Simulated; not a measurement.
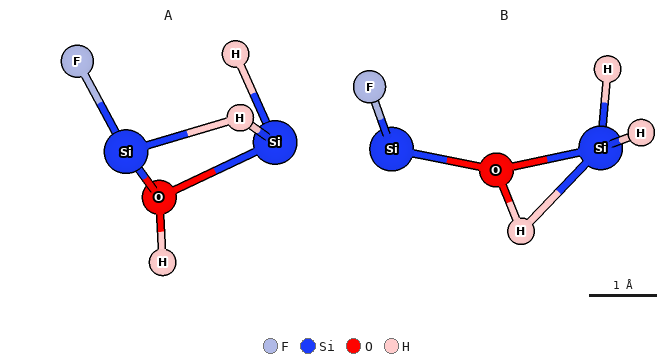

Two geometries of Si2H3OF, drawn at one scale. One is the start of a relaxation, the other its converged end. A ball-and-stick model, seen at a tilt.

These are results of an electronic-structure code, RKS PBE-D4/def2-SVP, not measurements. Set-up: no spin polarisation; force threshold 0.02 eV/Å; at most 50 steps.

### Which of the two is the end point?

Structure A is the relaxed one. The run was meant to prepare an end point of a later path (hydrogen shift) calculation, from a guessed geometry; whether the relaxed structure still is that end point isn't judged here. The atom that moves furthest after the best rigid fit is a Si atom (1.51 Å). Largest moves by element: Si 1.51 Å, F 1.11 Å, H 1.03 Å, O 0.59 Å. Some distances before and after: H–Si 3.832 → 1.789 Å, H–Si 1.773 → 2.469 Å, Si–Si 3.181 → 2.759 Å, O–Si 1.637 → 1.925 Å. Among the angles between lasting bonds that change: Si–O–Si 156.2° → 92.9°, Si–O–H 80.8° → 112.5°, O–Si–H 103.7° → 81.2°. Over 23 accepted moves (25 points after the start) the energy falls by 316.4 kJ/mol. Largest force component: 6.7 eV/Å at the start, 0.007 eV/Å at the end. The line search rejected the trial steps at points 12, 20 of the run, counted from 0. The run took 64 s on 1 thread of Arm Neoverse V1 (shared host), peak memory 0.14 GiB.
